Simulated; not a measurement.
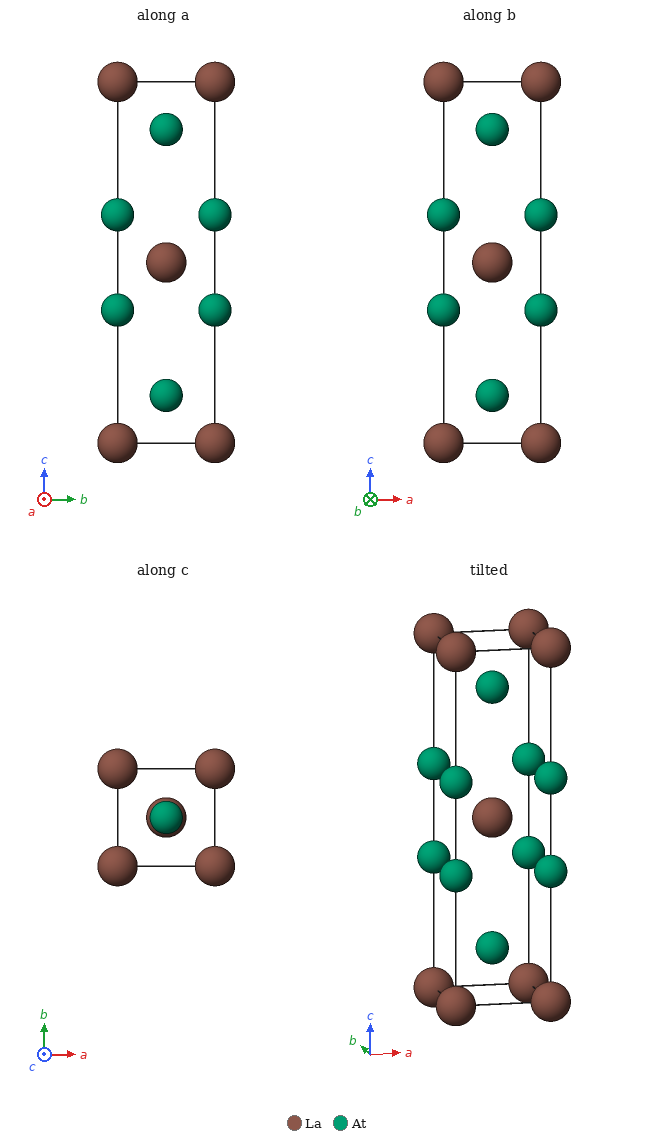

Spheres-only drawing of the structure, looking along the a axis, along the b axis, along the c axis and slightly off an axis. The conventional unit cell is outlined; an atom on or near a face, edge or corner is repeated at each equivalent position.

Lattice parameters: a = 3.9821 Å, b = 3.9821 Å, c = 14.7686 Å, α = 90.000°, β = 90.000°, γ = 90.000°.

Set out the cell and atoms as a CIF in P1 with every atom of the cell, with free fractional coordinates to two decimals.

Answer.
```cif
data_structure
_symmetry_space_group_name_H-M 'P 1'
_symmetry_Int_Tables_number 1
_cell_length_a 3.9821
_cell_length_b 3.9821
_cell_length_c 14.7686
_cell_angle_alpha 90.000
_cell_angle_beta 90.000
_cell_angle_gamma 90.000
_cell_volume 234.18
loop_
_atom_site_label
_atom_site_type_symbol
_atom_site_fract_x
_atom_site_fract_y
_atom_site_fract_z
_atom_site_occupancy
La1 La 0.00 0.00 0.00 1
At1 At 0.00 0.00 0.37 1
At2 At 0.50 0.50 0.13 1
La2 La 0.50 0.50 0.50 1
At3 At 0.50 0.50 0.87 1
At4 At 0.00 0.00 0.63 1
```

Origin of the cell: a structure type filled with these elements by a generator (whether the compound takes this form wasn't checked). The geometry comes from a coarse first relaxation with DFT PBEsol, scalar-relativistic, plane waves, PAW.

The PBEsol fixed-volume relaxation behind this (3 atoms in its input) needed 24 s (wall time) on 4 threads (processor not recorded). The program was a development build.
